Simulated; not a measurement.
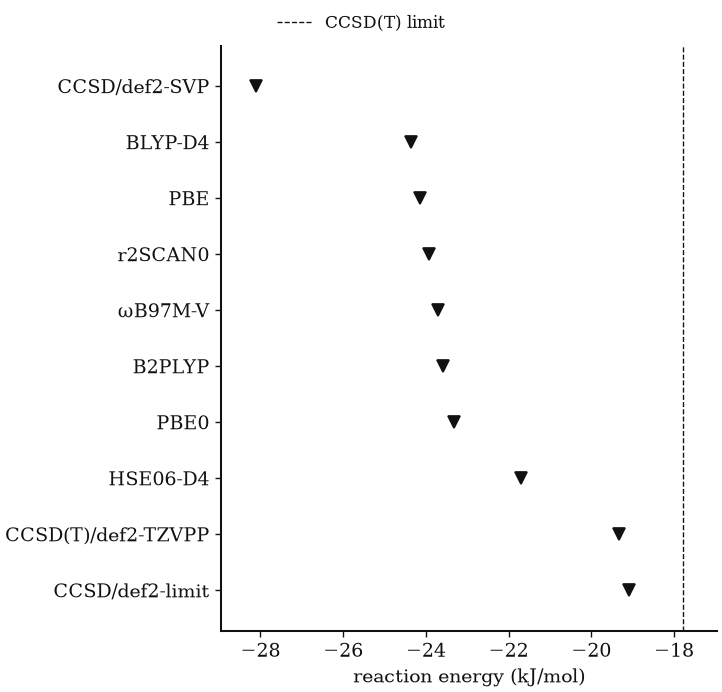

Electronic reaction energy of GaH₂O₂Br ([OH][Ga]([OH])[Br]) + HF (F) → GaHOBrF ([OH][Ga]([F])[Br]) + H₂O (O) (SMILES in brackets) at several levels (functionals in def2-TZVPP unless a basis is named), isolated molecules at PBE0-D4 triple-zeta geometries, minima by their frequencies, no zero-point or thermal terms. The line is frozen-core CCSD(T) at the basis limit (MP2 extrapolated from triple and quadruple zeta, plus CCSD(T) less MP2 in a smaller set). B2PLYP holds a correlation term that converges slowly with the basis, so part of the distance to the limit is basis error. No dispersion term is added to PBE, r2SCAN0, B2PLYP and PBE0. The distance of CCSD/def2-SVP and CCSD(T)/def2-TZVPP to the limit includes basis error.

Which level comes closest to the line (CCSD(T) limit), and which misses most?

Answer. Closest CCSD/def2-limit (−19.1 kJ/mol), against −17.8 kJ/mol; farthest CCSD/def2-SVP (−28.1 kJ/mol).

What do zero-point energy and temperature add?

Answer. Zero-point change 1.3 kJ/mol; at 298.15 K and 1 bar the CCSD(T) limit plus thermal terms gives an enthalpy of reaction of −16.5 and a free energy of −19.2 kJ/mol (harmonic PBE0-D4 modes, ideal gas).

Note: no scalar relativity up to krypton; outer-core shells are correlated without core-valence functions, which makes the correlated values less sure.
